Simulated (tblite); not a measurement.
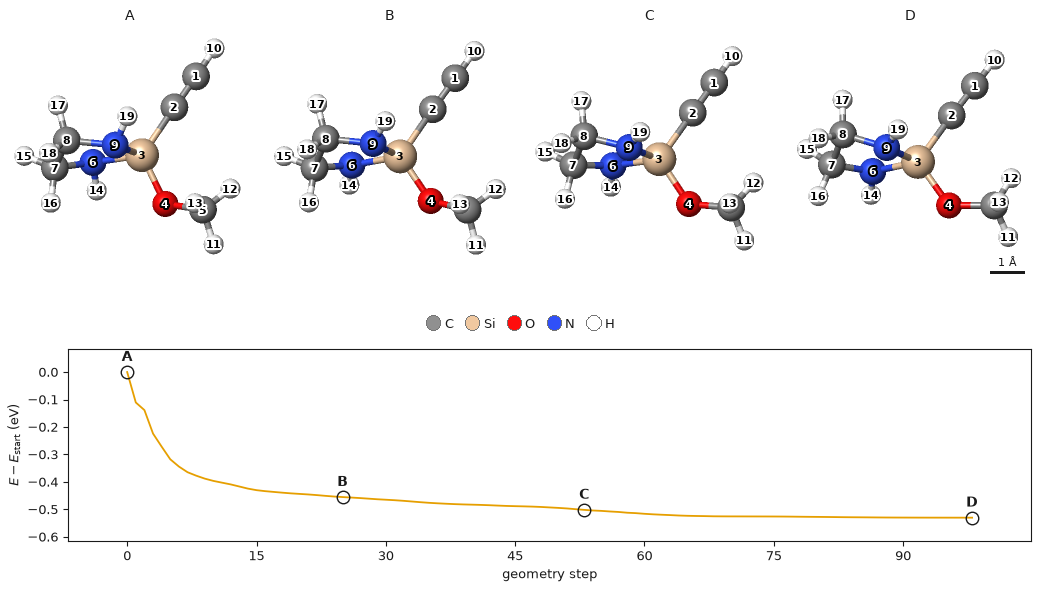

Frames of a relaxation of C₅H₁₀N₂OSi, marked on the history of the run. The picture is a ball-and-stick view, seen at a tilt.

Level of theory: GFN2-xTB geometry optimisation, gas phase (tblite). 

Describe the path.

The largest moves after the best rigid fit, 0.74 Å, are those of H13 and H19. Largest moves by element: H 0.74 Å, O 0.40 Å, C 0.39 Å, Si 0.36 Å, N 0.32 Å. Some distances before and after: O4–C5 1.428 → 1.392 Å, C8–N9 1.471 → 1.446 Å, C2–Si3 1.841 → 1.866 Å, N6–C7 1.466 → 1.443 Å. Bond angles that change, for instance: Si3–N6–H14 106.2° → 124.8°, Si3–N9–H19 108.3° → 124.6°, C2–Si3–O4 119.6° → 109.7°. Among other motions, torsion angles change about Si3–O4 by about 30°, Si3–N9 by about 25°, O4–C5 by about 25°. Over 98 geometry steps the energy falls by 0.530 eV. The run took 2.4 s on 1 thread of Intel(R) Xeon(R) Processor @ 2.50GHz (shared host). From step 0 to 25: H14 moves most (0.37 Å), energy −0.455 eV. From step 25 to 53: H19 moves most (0.44 Å), energy −0.047 eV. From step 53 to 98: H13 moves most (0.30 Å), energy −0.028 eV.

```csv
step,"E − E(0), eV"
0,0.0000
1,-0.1108
2,-0.1386
3,-0.2242
4,-0.2717
5,-0.3178
6,-0.3442
7,-0.3647
8,-0.3773
9,-0.3881
10,-0.3964
15,-0.4301
19,-0.4418
24,-0.4533
29,-0.4632
33,-0.4713
38,-0.4810
42,-0.4849
47,-0.4900
52,-0.4994
56,-0.5077
61,-0.5181
66,-0.5241
70,-0.5257
75,-0.5260
79,-0.5272
84,-0.5288
89,-0.5298
93,-0.5302
98,-0.5303
```
